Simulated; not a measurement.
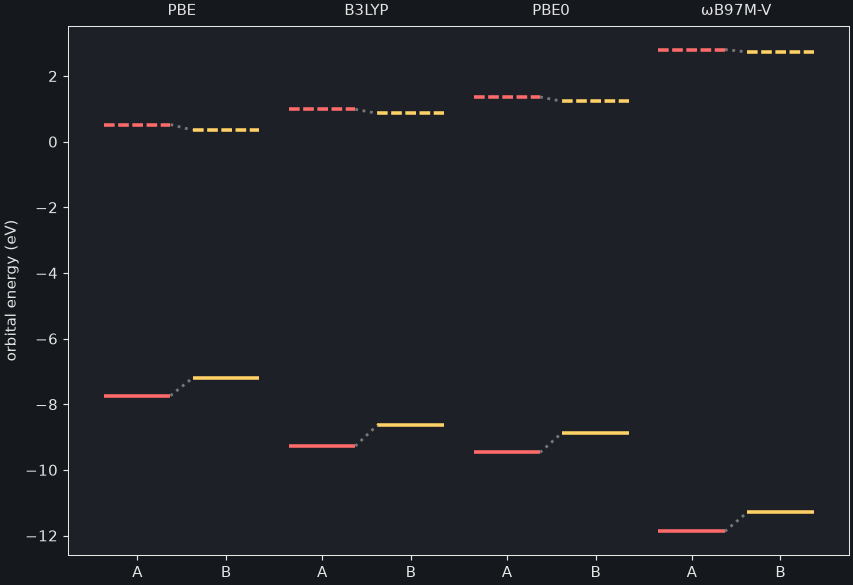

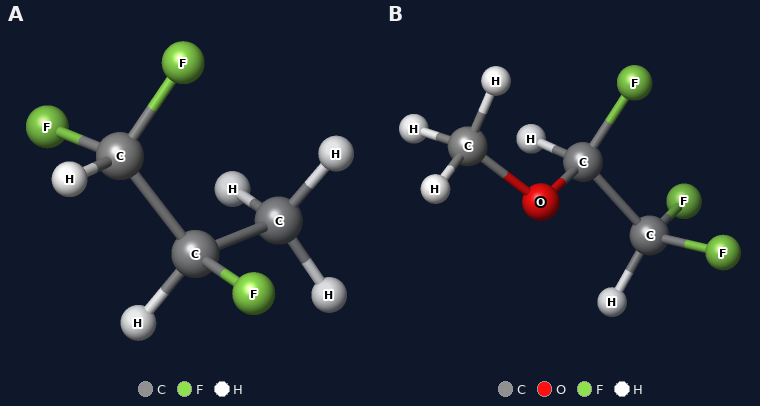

One change: A, C₃H₅F₃ (SMILES C[C@@H](F)C(F)F), becomes B, C₃H₅F₃O (SMILES CO[C@@H](F)C(F)F). CH₃ on C is replaced by CH₃O (bound through O). HOMO (solid) and LUMO (dashed) computed in def2-TZVPP at PBE0-D4/def2-TZVP geometries, both minima by their frequencies, gas phase. Empty levels above zero depend strongly on the basis.

What does the change do to HOMO and LUMO?

Answer. PBE: the HOMO rises by 0.54 eV, the LUMO falls by 0.17 eV, and the separation goes from 8.26 to 7.55 eV. B3LYP: the HOMO rises by 0.64 eV, the LUMO falls by 0.12 eV, and the separation goes from 10.26 to 9.50 eV. PBE0: the HOMO rises by 0.61 eV, the LUMO falls by 0.14 eV, and the separation goes from 10.83 to 10.09 eV. ωB97M-V: the HOMO rises by 0.58 eV, the LUMO falls by 0.07 eV, and the separation goes from 14.68 to 14.03 eV.

Do the functionals agree on the effect?

Answer. They agree on the direction for both levels; the HOMO shift lies between 0.54 and 0.64 eV and the LUMO shift between −0.17 and −0.07 eV, while the separations themselves differ by up to 6.5 eV between functionals.

Caveats: one conformer of each flexible molecule.
